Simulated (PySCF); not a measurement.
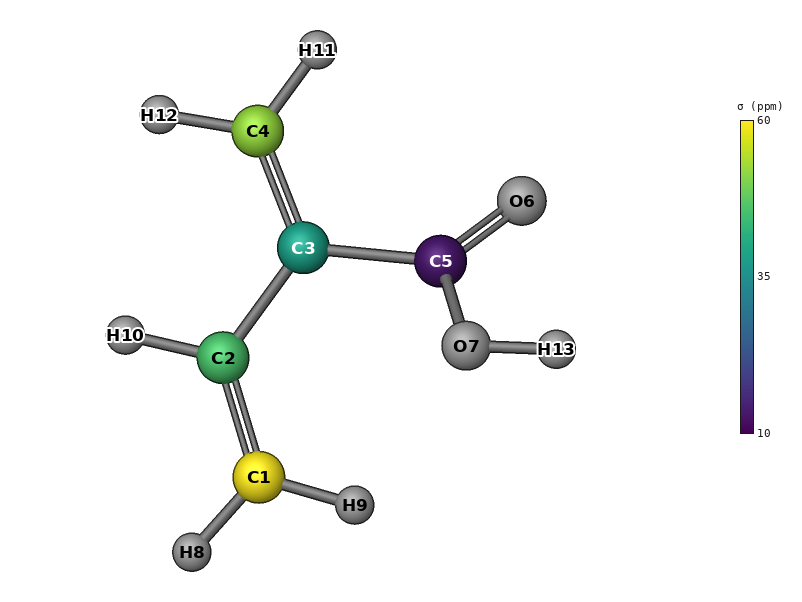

Atoms are coloured by their isotropic NMR shieldings (C only, the others grey). Geometry: an image of a reaction path computed with GFN2-xTB, not a minimum. Method: GIAO PBE0/pcSseg-1 NMR shielding, non-relativistic, gas phase (PySCF 2.14.0).

Give the isotropic NMR shieldings of the C atoms atom by atom.

```json
{"atom": "C1", "σ (ppm)": "59.4"}
{"atom": "C2", "σ (ppm)": "45.8"}
{"atom": "C3", "σ (ppm)": "38.4"}
{"atom": "C4", "σ (ppm)": "52.1"}
{"atom": "C5", "σ (ppm)": "13.3"}
```

Cost: the PBE0/pcSseg-1 NMR shielding run behind this (13 atoms in its input) took 13 s of wall time on one thread of Arm Neoverse V1, with a peak memory of 0.73 GiB. The host was shared with other jobs, which can slow a run.
